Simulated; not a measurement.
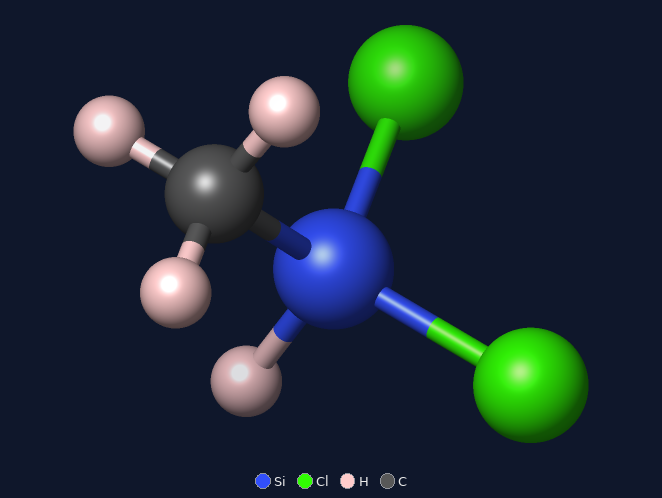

The picture shows a molecular structure as a ball-and-stick model. Every bond is drawn as one stick, whatever its order.

Computed geometry: PBE0-D4/def2-TZVP optimisation.

**What is the molecular formula?**

CH4Cl2Si, 8 atoms: 1 carbon, 4 hydrogen, 2 chlorine and 1 silicon.

**What is the point group of this geometry?**

Cs.

**How many bonds of each kind are drawn?**

3 C–H, 2 Cl–Si, 1 C–Si, 1 Si–H. Sticks follow a distance rule.

**How many sets of symmetry-equivalent atoms are there?**

6: 1 Si, 2 Cl, 1 H, 1 C, 2 H, 1 H.

More results for the same structure follow; atom numbers are the same in all pictures, views and colours differ.

## Dipole moment

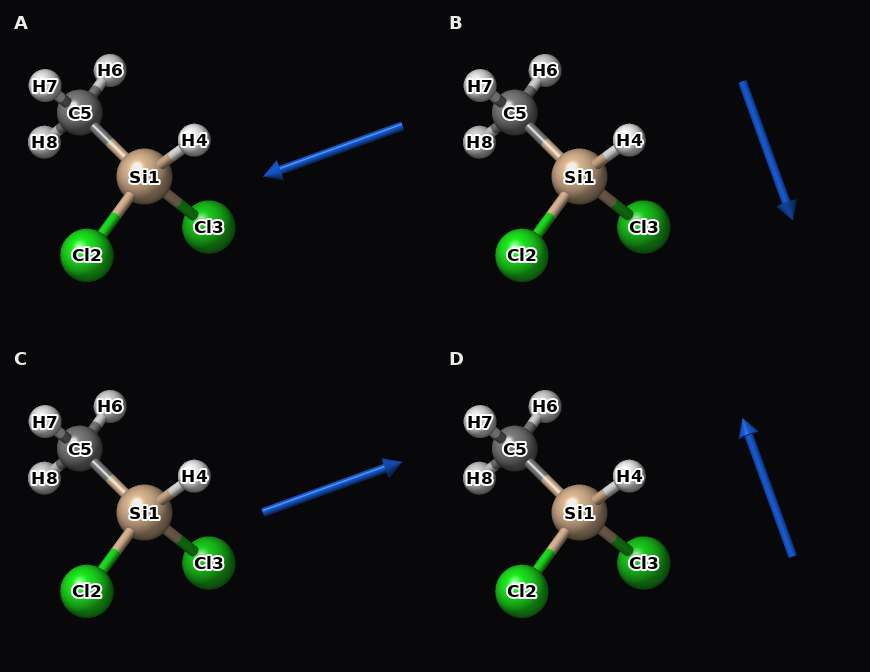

The same molecule four times, each with an arrow. Level of theory: RKS PBE0-D4/def2-TZVP.

**Which arrow points along the dipole moment, from the negative to the positive end?**

D. The dipole moment is 2.01 D; it points from the side of Cl2, Cl3 to the side of H6, H7 (the outermost atoms at the two ends).

## Thermal motion

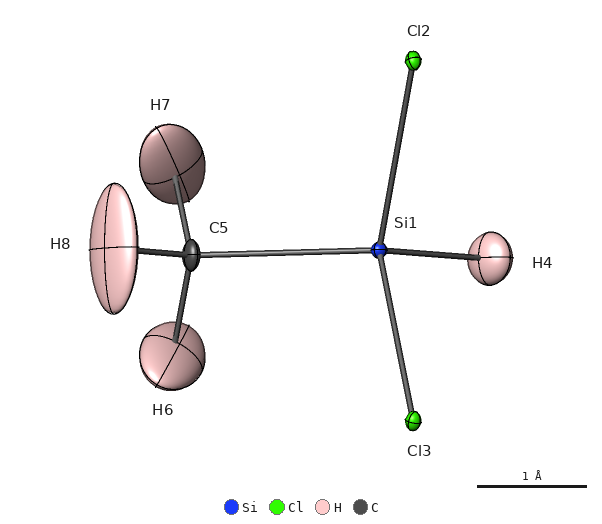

Displacement ellipsoids at the 50 % level, from the internal vibrations of the free molecule (harmonic, no overall translation or rotation; no half-axis is drawn under 0.075 Å). Vibrations computed with RKS PBE0-D4/def2-TZVP. Temperature: 400 K.

**Which atom has the largest mean-square displacement?**

H8, with U_eq = 0.0653 Å².

**Does H8 move more along its bond or across it?**

Across it: the root-mean-square amplitude is 0.080 Å along the bond and up to 0.388 Å across, since bending and torsion are softer than stretching.

Give the displacement parameters, one line for each set of equivalent atoms.

| atom | U_eq (Å²) | rms amplitudes (Å) |
| --- | --- | --- |
| Si1 | 0.0021 | 0.038, 0.048, 0.052 |
| Cl2, Cl3 | 0.0018 | 0.017, 0.042, 0.059 |
| H4 | 0.0207 | 0.099, 0.158, 0.166 |
| C5 | 0.0051 | 0.031, 0.074, 0.095 |
| H6, H7 | 0.0608 | 0.100, 0.198, 0.365 |
| H8 | 0.0653 | 0.078, 0.198, 0.388 |

## Vibrations

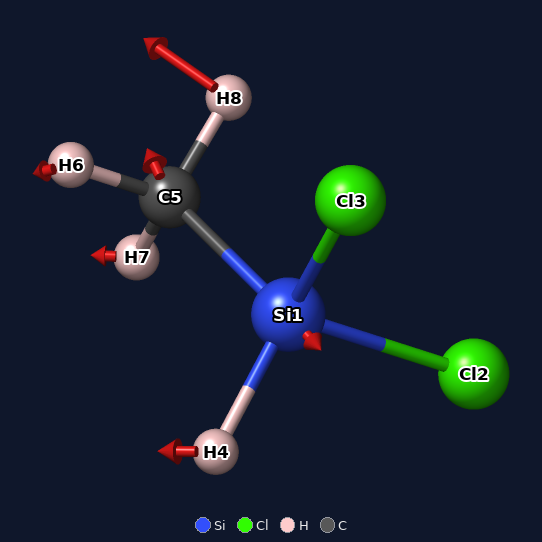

The arrows show one normal mode. Harmonic vibrations computed with RKS PBE0-D4/def2-TZVP at a stationary point of the same level.

**At what wavenumber does it lie?**

760 cm⁻¹; it is mode 9 of 18 counted from the lowest.

Wall-clock times with 8 atoms in the input: PBE0-D4/def2-TZVP relaxation, 5.5 s; PBE0-D4/def2-TZVP vibrational analysis, 36 s. They ran on 8 threads of Arm Neoverse V2. Launch command: `dft run in.yaml --threads 8 --pin off --events-out ev --progress --plain --max-ram 19148MiB`. Each time covers all that its run computed. The hosts were shared with other jobs. The program was a development build.
